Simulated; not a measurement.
# Layer-resolved density of states of 1T-NbTe₂ monolayer

The density of states of 1T-NbTe₂ monolayer, projected onto the atoms of each layer (PBE-D3(BJ), 30 × 30 k-points in the plane). Symbols along the top name the layers, the dashed line is the Fermi level. The brightest or darkest 1 % of values share one colour.

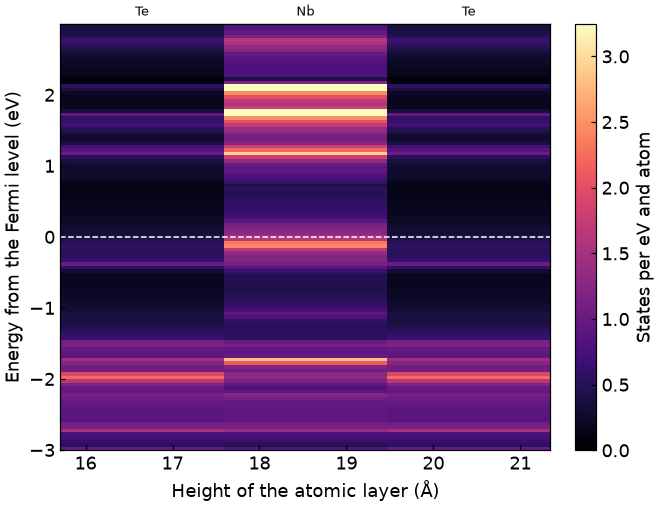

Within 1 eV of the Fermi level the Nb layer at 18.5 Å has the most states, 0.87 per eV and atom, and the Te layers at 16.6 and 20.4 Å the fewest, 0.31. Spin–orbit coupling is left out. The sheet is a model: the run doesn't tell whether it can be made.

Values given without a source come from calculations.

Measured cost: 37 s on 4 threads of Arm Neoverse V2, shared host (SCF, bands and DOS, PBE-D3(BJ), NbTe2, 3 atoms, k-mesh 30×30×1, cutoff 420 eV).
